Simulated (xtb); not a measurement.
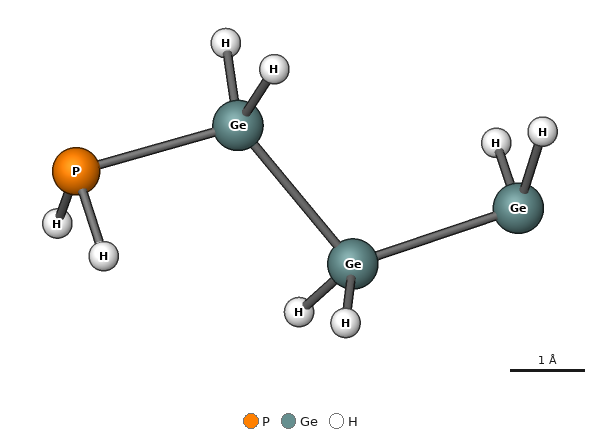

Figure 1. The input geometry (ball-and-stick view, seen at a tilt). Sticks mark near contacts.

Geometry relaxation of Ge₃PH₈ (part 1 of 4)

- system: Ge₃PH₈, multiplicity 2, SMILES [PH2][GeH2][GeH2][GeH2]
- method: GFN2-xTB (xtb 6.7.1 later snapshot)

## Input (geom.xyz)
```
12

P     -1.09924     2.92096     0.18234
Ge    -0.64532     0.79011    -0.69772
Ge     0.86736    -0.68417     0.70218
Ge     1.11458    -3.01042    -0.17554
H      0.19995     3.11458     0.65927
H     -1.54344     2.51224     1.42619
H     -2.05770     0.20492    -1.00919
H     -0.08078     1.02680    -2.07667
H      0.19730    -0.66372     1.99444
H      2.00343     0.13030     0.79626
H     -0.25997    -3.49222    -0.23916
H      1.31658    -2.77084    -1.63798
```

## File xcontrol
```
$chrg 0
$spin 1
$opt
   engine=lbfgs
$end
```

Command:
```bash
xtb geom.xyz --input xcontrol --opt tight --gfn 2 -P 1 > xtb.out 2> xtb.err
```

## The program's output
```
* xtb version 6.7.1
   ID    Z sym.   atoms
    1   15 P      1
    2   32 Ge     2-4
    3    1 H      5-12

           -------------------------------------------------
          |                Calculation Setup                |
           -------------------------------------------------

          program call               : xtb geom.xyz --input xcontrol --opt tight --gfn 2 -P 1
          coordinate file            : geom.xyz
          omp threads                :                     1

           -------------------------------------------------
          |                 G F N 2 - x T B                 |
           -------------------------------------------------

      * Hamiltonian:
        H0-scaling (s, p, d)           1.850000    2.230000    2.230000
        zeta-weighting                 0.500000
      * Dispersion:
        s8                             2.700000
        a1                             0.520000
        a2                             5.000000
        s9                             5.000000
      * Repulsion:
        kExp                           1.500000    1.000000
        rExp                           1.000000
      * Coulomb:
        alpha                          2.000000
        third order                    shell-resolved
        anisotropic                    true
        a3                             3.000000
        a5                             4.000000
        cn-shift                       1.200000
        cn-exp                         4.000000
        max-rad                        5.000000

          ...................................................
          :                      SETUP                      :
          :.................................................:
          :  # basis functions                  48          :
          :  # atomic orbitals                  44          :
          :  # shells                           20          :
          :  # electrons                        25          :
          :  max. iterations                   250          :
          :  Hamiltonian                  GFN2-xTB          :
          :  restarted?                      false          :
          :  GBSA solvation                  false          :
          :  PC potential                    false          :
          :  electronic temp.          300.0000000     K    :
          :  accuracy                    1.0000000          :
          :  -> integral cutoff          0.2500000E+02      :
          :  -> integral neglect         0.1000000E-07      :
          :  -> SCF convergence          0.1000000E-05 Eh   :
          :  -> wf. convergence          0.1000000E-03 e    :
          :  Broyden damping             0.4000000          :
          :  net charge                          0          :
          :  unpaired electrons                  1          :
          ...................................................

 iter      E             dE          RMSdq      gap      omega  full diag
   1    -12.3950973 -0.123951E+02  0.672E+00    3.64       0.0  T
   2    -12.3547833  0.403140E-01  0.697E+00    3.20       1.0  T
   3    -12.4059108 -0.511275E-01  0.344E+00    3.50       1.0  T
   4    -12.4101101 -0.419932E-02  0.125E+00    3.48       1.0  T
   5    -12.4120184 -0.190830E-02  0.988E-01    3.36       1.0  T
   6    -12.4138518 -0.183341E-02  0.463E-01    3.42       1.0  T
   7    -12.4140572 -0.205409E-03  0.331E-01    3.43       1.0  T
   8    -12.4142380 -0.180836E-03  0.751E-02    3.44       1.0  T
   9    -12.4142473 -0.922237E-05  0.476E-02    3.44       1.0  T
  10    -12.4142511 -0.381973E-05  0.168E-02    3.44       1.7  T
  11    -12.4142515 -0.376349E-06  0.457E-03    3.44       6.3  T
  12    -12.4142515 -0.178842E-07  0.151E-03    3.44      19.1  T
  13    -12.4142515 -0.386801E-08  0.517E-04    3.44      55.9  T
  14    -12.4142515 -0.359993E-09  0.176E-04    3.44     164.4  T

   *** convergence criteria satisfied after 14 iterations ***

         #    Occupation            Energy/Eh            Energy/eV
      -------------------------------------------------------------
         1        2.0000           -0.6605051             -17.9733
       ...           ...                  ...                  ...
         7        2.0000           -0.4430859             -12.0570
         8        2.0000           -0.4351023             -11.8397
         9        2.0000           -0.4296947             -11.6926
        10        2.0000           -0.4105340             -11.1712
        11        2.0000           -0.4087939             -11.1238
        12        2.0000           -0.3865545             -10.5187
        13        1.0000           -0.3434234              -9.3450 (HOMO)
        14                         -0.2168715              -5.9014 (LUMO)
        15                         -0.2043771              -5.5614
        16                         -0.1623883              -4.4188
        17                         -0.1568737              -4.2688
        18                         -0.1431533              -3.8954
       ...                                ...                  ...
        44                          1.5812591              43.0283
      -------------------------------------------------------------
                  HL-Gap            0.1265519 Eh            3.4437 eV
             Fermi-level           -0.3225682 Eh           -8.7775 eV

 SCC (total)                   0 d,  0 h,  0 min,  0.010 sec
 SCC setup                      ...        0 min,  0.000 sec (  0.783%)
 Dispersion                     ...        0 min,  0.000 sec (  0.378%)
 classical contributions        ...        0 min,  0.000 sec (  0.098%)
 integral evaluation            ...        0 min,  0.001 sec ( 12.894%)
 iterations                     ...        0 min,  0.006 sec ( 60.008%)
 molecular gradient             ...        0 min,  0.002 sec ( 24.147%)
 printout                       ...        0 min,  0.000 sec (  1.560%)

         :::::::::::::::::::::::::::::::::::::::::::::::::::::
         ::                     SUMMARY                     ::
         :::::::::::::::::::::::::::::::::::::::::::::::::::::
         :: total energy             -12.340295826806 Eh    ::
         :: gradient norm              0.098265432125 Eh/a0 ::
         :: HOMO-LUMO gap              3.443652649002 eV    ::
         ::.................................................::
         :: SCC energy               -12.414233349280 Eh    ::
         :: -> isotropic ES           -0.007854814016 Eh    ::
         :: -> anisotropic ES          0.001322592799 Eh    ::
         :: -> anisotropic XC          0.002976148244 Eh    ::
         :: -> dispersion             -0.009295399417 Eh    ::
         :: repulsion energy           0.073937522474 Eh    ::
         :: add. restraining           0.000000000000 Eh    ::
         :: total charge               0.000000000000 e     ::
         :::::::::::::::::::::::::::::::::::::::::::::::::::::

      -----------------------------------------------------------
     |                       L-ANC optimizer                     |
      -----------------------------------------------------------
          low memory version by Sebastian Ehlert

          ...................................................
          :                      SETUP                      :
          :.................................................:
          :   energy convergence        0.1000000E-05 Eh    :
          :   grad. convergence         0.8000000E-03 Eh/a0 :
          :   optimization log               true           :
          :   writing optlog all                1     steps :
          :   Hessian reset                    20     steps :
          :   maximium step len.        1.0000000     a0    :
          :   LBFGS images                     20           :
          ...................................................
 * calculating model hessian...
Using Lindh-Hessian (1995)
 Shifting diagonal of input Hessian by    1.0326744135236368E-002
 Lowest  eigenvalues of input Hessian
    0.010000    0.010046    0.010077    0.010311    0.000000    0.000000
    0.000000    0.000000    0.000000    0.000000    0.010633    0.010682
    0.011044    0.011466    0.011698    0.011869    0.012336    0.012496
 Highest eigenvalues
    0.433708    0.487344    0.524475    0.655031    0.686810    0.694434

........................................................................
.............................. CYCLE    1 ..............................
........................................................................

 iter      E             dE          RMSdq      gap      omega  full diag
   1    -12.4134908 -0.124135E+02  0.183E+00    3.64       0.0  T
   2    -12.4125252  0.965645E-03  0.150E+00    3.55       1.0  T
   3    -12.4105875  0.193765E-02  0.113E+00    3.62       1.0  T
   4    -12.4143590 -0.377149E-02  0.393E-01    3.55       1.0  T
   5    -12.4143285  0.304939E-04  0.316E-01    3.55       1.0  T
   6    -12.4146911 -0.362606E-03  0.967E-02    3.57       1.0  T
   7    -12.4147012 -0.100748E-04  0.520E-02    3.56       1.0  T
   8    -12.4147028 -0.155735E-05  0.304E-02    3.56       1.0  T
   9    -12.4147044 -0.160464E-05  0.965E-03    3.56       3.0  T
  10    -12.4147045 -0.149750E-06  0.390E-03    3.56       7.4  T
  11    -12.4147046 -0.231271E-07  0.850E-04    3.56      34.0  T
  12    -12.4147046 -0.107139E-08  0.264E-04    3.56     109.2  T
     SCC iter.                  ...        0 min,  0.005 sec
     gradient                   ...        0 min,  0.002 sec
 * total energy  :   -12.3530875 Eh     change       -0.1279169E-01 Eh
   gradient norm :     0.0273185 Eh/a0  converged?    E=F G=F D=F
   step length   :     0.4013874 a0

........................................................................
.............................. CYCLE    2 ..............................
........................................................................

 iter      E             dE          RMSdq      gap      omega  full diag
   1    -12.4060755 -0.124061E+02  0.159E+00    3.36       0.0  T
   2    -12.4047183  0.135718E-02  0.133E+00    3.26       1.0  T
   3    -12.4047528 -0.344975E-04  0.884E-01    3.30       1.0  T
   4    -12.4065636 -0.181076E-02  0.540E-01    3.28       1.0  T
   5    -12.4070167 -0.453124E-03  0.226E-01    3.26       1.0  T
   6    -12.4071145 -0.978477E-04  0.161E-01    3.27       1.0  T
   7    -12.4071734 -0.588676E-04  0.404E-02    3.27       1.0  T
   8    -12.4071759 -0.253178E-05  0.173E-02    3.27       1.7  T
   9    -12.4071762 -0.291199E-06  0.850E-03    3.27       3.4  T
  10    -12.4071764 -0.126654E-06  0.294E-03    3.27       9.8  T
  11    -12.4071764 -0.149479E-07  0.693E-04    3.27      41.7  T
  12    -12.4071764 -0.603251E-09  0.123E-04    3.27     235.1  T
     SCC iter.                  ...        0 min,  0.005 sec
     gradient                   ...        0 min,  0.002 sec
 * total energy  :   -12.3538385 Eh     change       -0.7510017E-03 Eh
   gradient norm :     0.0196895 Eh/a0  converged?    E=F G=F D=F
   step length   :     0.4011470 a0

........................................................................
.............................. CYCLE    3 ..............................
........................................................................

 iter      E             dE          RMSdq      gap      omega  full diag
   1    -12.4073186 -0.124073E+02  0.122E+00    3.31       0.0  T
   2    -12.4069278  0.390787E-03  0.835E-01    3.37       1.0  T
   3    -12.4052394  0.168835E-02  0.844E-01    3.33       1.0  T
   4    -12.4075108 -0.227132E-02  0.321E-01    3.35       1.0  T
   5    -12.4076639 -0.153184E-03  0.144E-01    3.37       1.0  T
   6    -12.4077077 -0.437889E-04  0.719E-02    3.36       1.0  T
   7    -12.4077153 -0.758524E-05  0.444E-02    3.36       1.0  T
   8    -12.4077178 -0.251898E-05  0.230E-02    3.36       1.3  T
   9    -12.4077186 -0.755231E-06  0.958E-03    3.36       3.0  T
  10    -12.4077187 -0.154233E-06  0.141E-03    3.36      20.5  T
  11    -12.4077187 -0.323262E-08  0.374E-04    3.36      77.2  T
  12    -12.4077187 -0.171507E-09  0.153E-04    3.36     188.7  T
     SCC iter.                  ...        0 min,  0.005 sec
     gradient                   ...        0 min,  0.002 sec
 * total energy  :   -12.3550312 Eh     change       -0.1192635E-02 Eh
   gradient norm :     0.0107608 Eh/a0  converged?    E=F G=F D=F
   step length   :     0.2537345 a0

........................................................................
.............................. CYCLE    4 ..............................
........................................................................

 iter      E             dE          RMSdq      gap      omega  full diag
   1    -12.4101816 -0.124102E+02  0.642E-01    3.49       0.0  T
   2    -12.4101460  0.356409E-04  0.433E-01    3.50       1.0  T
   3    -12.4093119  0.834057E-03  0.482E-01    3.48       1.0  T
   4    -12.4102054 -0.893409E-03  0.107E-01    3.50       1.0  T
   5    -12.4102180 -0.126146E-04  0.507E-02    3.50       1.0  T
   6    -12.4102239 -0.587947E-05  0.371E-02    3.50       1.0  T
   7    -12.4102273 -0.345985E-05  0.982E-03    3.50       2.9  T
   8    -12.4102274 -0.788386E-07  0.453E-03    3.50       6.4  T
   9    -12.4102274 -0.152582E-07  0.226E-03    3.50      12.8  T
  10    -12.4102274 -0.946068E-08  0.695E-04    3.50      41.5  T
  11    -12.4102274 -0.847749E-09  0.136E-04    3.50     212.3  T
     SCC iter.                  ...        0 min,  0.004 sec
     gradient                   ...        0 min,  0.002 sec
 * total energy  :   -12.3552635 Eh     change       -0.2323072E-03 Eh
   gradient norm :     0.0058920 Eh/a0  converged?    E=F G=F D=F
   step length   :     0.2056791 a0
```

Run time: the xtb run behind this (12 atoms in its input) took 0.2 s of wall time on one thread of Arm Neoverse V1. The host was shared with other jobs.
